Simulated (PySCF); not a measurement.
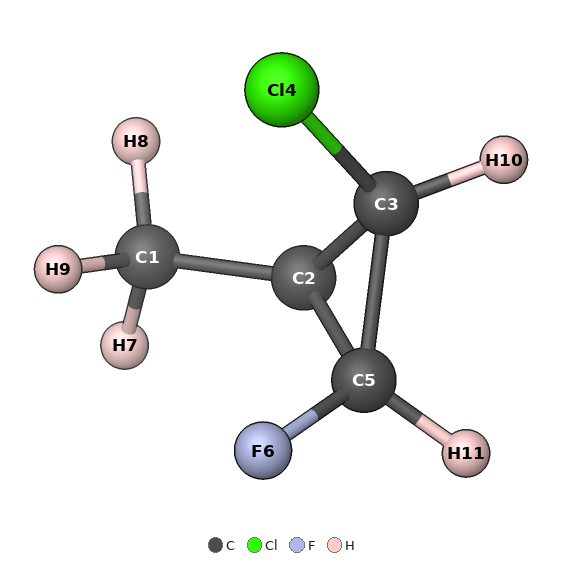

State: neutral, doublet. Computed geometry: GFN2-xTB optimisation. No frequency run is at hand to confirm it as a minimum. Method: UKS B3LYP, pcH-1 on C Cl F H, non-relativistic (PySCF 2.14.0). Fermi-contact and spin-dipolar terms alone, no spin-orbit part.

Question. Which nucleus has the largest dipolar (anisotropic) hyperfine coupling?

Answer. 19F at F6: principal values −80.4, −60.1, 140.5 MHz.

List the isotropic and dipolar parts for the nuclei with the largest dipolar parts, one of each equivalent set.

```
atom  isotope  a_iso (MHz)   dipolar part (MHz)
  F6      19F         92.1  −80.4, −60.1, 140.5
  C2      13C        220.7  −69.6, −67.9, 137.5
 Cl4     35Cl         11.5   −14.4, −11.1, 25.5
 H10       1H         82.2     −7.5, −2.6, 10.1
  C3      13C         −9.1      −9.0, −0.7, 9.7
 H11       1H         62.3      −7.2, −2.5, 9.6
  H7       1H         42.6      −4.9, −4.5, 9.4
  H8       1H         16.7      −4.6, −4.2, 8.8
```

Timing: the PySCF run behind this (11 atoms in its input) took 38 s (wall time) on one thread of Arm Neoverse V2, with a peak memory of 0.74 GiB. The host was shared with other jobs.
